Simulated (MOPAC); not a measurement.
**C2H2F3I (1,1,1-trifluoro-2-iodoethane) at PM7**

Aim: the vertical ionisation energy of C2H2F3I (1,1,1-trifluoro-2-iodoethane) at PM7, from 2 runs. 

Program for the calculation: MOPAC 23.2.5.

6 further runs of the same task are left out: 6 set aside as unsound or not needed.

### Step 1. The structure to begin with

The species is C2H2F3I (8 atoms), meant as a singlet with charge 0. As SMILES, `FC(F)(F)CI`. Geometry: optimised at PM7.

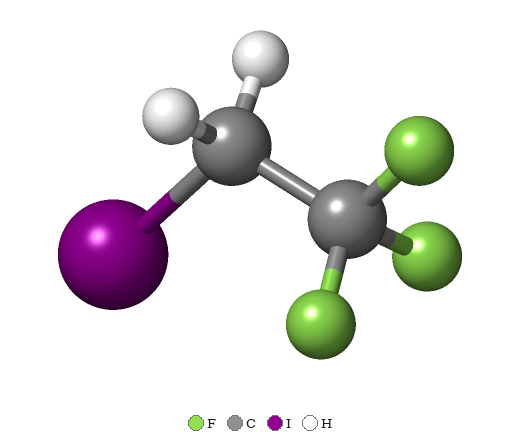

Viewed from a chosen angle; fluorine green, carbon grey, iodine purple, hydrogen white.

### Step 2. The harmonic vibrations at PM7

File calc.mop:

```
THERMO FORCE PM7 THREADS=1 AUX(PRECISION=6)
C2H2F3I frequencies

F     -0.580562 +1    -1.079202 +1     1.243127 +1
C      0.247603 +1    -0.661376 +1     0.287407 +1
F      1.420203 +1    -0.499454 +1     0.897850 +1
F      0.424584 +1    -1.733542 +1    -0.487876 +1
C     -0.238102 +1     0.548416 +1    -0.494744 +1
I     -0.532078 +1     2.304198 +1     0.733280 +1
H     -1.205411 +1     0.339420 +1    -0.992102 +1
H      0.484547 +1     0.827875 +1    -1.286221 +1
```

The run is started by

```bash
$ mopac calc.mop
```

calc.out:

```text
MOPAC v23.2.5
PM7 CALCULATION RESULTS
[...]
           Empirical Formula: C2 H2 F3 I  =     8 atoms
      MOLECULAR POINT GROUP   :   Cs
[...]
 DIPOLE           X         Y         Z       TOTAL
 POINT-CHG.     1.320    -1.718    -1.816     2.827
 HYBRID         0.041    -0.055     0.936     0.939
 SUM            1.361    -1.773    -0.880     2.403
          GRADIENT NORM =   0.11838
[...]
          ZERO POINT ENERGY      26.068 KCAL/MOL
[...]
 FREQUENCY            60.93         C 2 -- C 5         +22.1% (767.2%)      0.0%
[...]
 FREQUENCY           146.44         C 2 -- C 5         +14.1% (207.1%)      0.4%
[...]
 FREQUENCY          1485.28         C 2 -- F 4         +23.3% ( 84.1%)     84.7%
[...]
 FREQUENCY          1499.95         C 2 -- F 3         +22.8% ( 84.4%)     79.7%
[...]
 FREQUENCY          2629.82         C 5 -- H 7         +49.1% ( 72.5%)     97.8%
[...]
 FREQUENCY          2708.54         C 5 -- H 7         +49.5% ( 69.1%)     96.5%
[...]
   TEMP. (K)   PARTITION FUNCTION   H.O.F.    ENTHALPY  HEAT CAPACITY ENTROPY
                                   KCAL/MOL   CAL/MOLE    CAL/K/MOL  CAL/K/MOL
 298.00  VIB.     0.1890D+02                  2047.0473    13.6210    12.7101
         ROT.     0.4439D+06                   888.2803     2.9808    28.8209
         INT.     0.8389D+07                  2935.3276    16.6018    41.5310
         TRA.     0.2941D+28                  1480.4672     4.9680    41.9265
         TOT.                     -151.234    4415.7948    21.5698    83.4575
 200.00  VIB.     0.6079D+01                   912.0204     9.4524     8.1467
         ROT.     0.2440D+06                   596.1613     2.9808    27.6322
[...]
           FORCE CONSTANT IN CARTESIAN COORDINATES (Millidynes/A)
    ATOM   CHEMICAL       X               Y               Z
   NUMBER   SYMBOL  FORCE CONSTANT  FORCE CONSTANT  FORCE CONSTANT
      1       F        9.323451        0.813203        0.877360
      2       C       11.001910       10.812720       10.050787
      3       F        1.396385        8.740460        0.877169
      4       F        1.356867        1.741335        7.822165
      5       C        6.049409        6.028261        5.526301
      6       I        0.414890        0.550303        3.015642
      7       H        0.843008        3.766827        0.832186
      8       H        3.980404        0.628970        0.832648
[...]
 * JOB ENDED NORMALLY *
[...]
```

It took 0.2 s on 1 thread of Arm Neoverse N1, shared host.

### Step 3. The doublet cation: a single-point energy at PM7

File job.mop:

```
pm7 1scf doublet charge=1 disp threads=1 aux(precision=6)
C2H2F3I charge 1

F     -0.580562 +1    -1.079202 +1     1.243127 +1
C      0.247603 +1    -0.661376 +1     0.287407 +1
F      1.420203 +1    -0.499454 +1     0.897850 +1
F      0.424584 +1    -1.733542 +1    -0.487876 +1
C     -0.238102 +1     0.548416 +1    -0.494744 +1
I     -0.532078 +1     2.304198 +1     0.733280 +1
H     -1.205411 +1     0.339420 +1    -0.992102 +1
H      0.484547 +1     0.827875 +1    -1.286221 +1
```

The run is started by

```bash
$ mopac job.mop
```

job.out:

```text
MOPAC v23.2.5
PM7 CALCULATION RESULTS
[...]
           Empirical Formula: C2 H2 F3 I  =     8 atoms
      MOLECULAR POINT GROUP   :   Cs
[...]
     SCF FIELD WAS ACHIEVED
[...]
                              SUM =         62.26886 KCAL/MOL = FINAL HEAT OF FORMATION
          TOTAL ENERGY            =      -1884.64199 EV
          ELECTRONIC ENERGY       =      -5301.89443 EV
          CORE-CORE REPULSION     =       3417.25244 EV
          COSMO AREA              =        130.84 SQUARE ANGSTROMS
          COSMO VOLUME            =        123.01 CUBIC ANGSTROMS
          IONIZATION POTENTIAL    =         14.858273 EV
          ALPHA SOMO LUMO (EV)    =        -14.858 -5.888
          BETA  SOMO LUMO (EV)    =        -14.934 -9.080
          NO. OF ALPHA ELECTRONS  =         19
          NO. OF BETA  ELECTRONS  =         18
          MOLECULAR WEIGHT        =        209.9375         POINT GROUP:  Cs
[...]
                             CARTESIAN COORDINATES
   1    F       -0.580562000    -1.079202000     1.243127000
   2    C        0.247603000    -0.661376000     0.287407000
   3    F        1.420203000    -0.499454000     0.897850000
   4    F        0.424584000    -1.733542000    -0.487876000
   5    C       -0.238102000     0.548416000    -0.494744000
   6    I       -0.532078000     2.304198000     0.733280000
   7    H       -1.205411000     0.339420000    -0.992102000
   8    H        0.484547000     0.827875000    -1.286221000
           Empirical Formula: C2 H2 F3 I  =     8 atoms
      MOLECULAR POINT GROUP   :   Cs
[...]
              NET ATOMIC CHARGES AND DIPOLE CONTRIBUTIONS
  ATOM NO.   TYPE          CHARGE      No. of ELECS.   s-Pop       p-Pop       d-Pop
    1          F          -0.169232        7.1692     1.96911     5.20012
    2          C           0.508273        3.4917     1.14209     2.34964
    3          F          -0.169293        7.1693     1.96911     5.20019
    4          F          -0.132708        7.1327     1.97023     5.16248
    5          C          -0.526015        4.5260     1.12980     3.39622
    6          I           1.029590        5.9704     1.93936     4.02164     0.00942
    7          H           0.229685        0.7703     0.77031
    8          H           0.229700        0.7703     0.77030
 DIPOLE           X         Y         Z       TOTAL
 POINT-CHG.    -2.165     6.825    -1.103     7.244
 HYBRID         0.142    -0.698    -0.343     0.790
 SUM           -2.023     6.127    -1.446     6.612
[...]
                    (S**2)  =    0.753869
[...]
 * JOB ENDED NORMALLY *
[...]
```

Run time: 0.04 s. Hardware: 1 thread of Arm Neoverse N1, shared host.

### Step 4. What came out

At PM7:

| quantity | value |
| --- | --- |
| run 2, PM7: heat of formation | -151.2 kcal/mol |
| run 2, PM7: lowest harmonic wavenumber | 61 cm⁻¹ |
| run 2, PM7: highest harmonic wavenumber | 2709 cm⁻¹ |
| run 2, PM7: zero-point energy | 109.1 kJ/mol |
| doublet cation: total energy | -69.25932 Eh |
| doublet cation: HOMO energy (over α and β) | -14.86 eV |
| doublet cation: LUMO energy (over α and β) | -9.08 eV |
| doublet cation: dispersion energy | -1.47 kJ/mol |
| doublet cation: heat of formation | 62.3 kcal/mol |
| doublet cation: ⟨S²⟩ | 0.754 |
| vertical ionisation energy (to the doublet cation) | 9.258 eV |

**Reading.** The vertical ionisation energy comes to 9.26 eV (893 kJ/mol). All 18 modes (run 2, PM7) are real, so the shape is a minimum at this level.
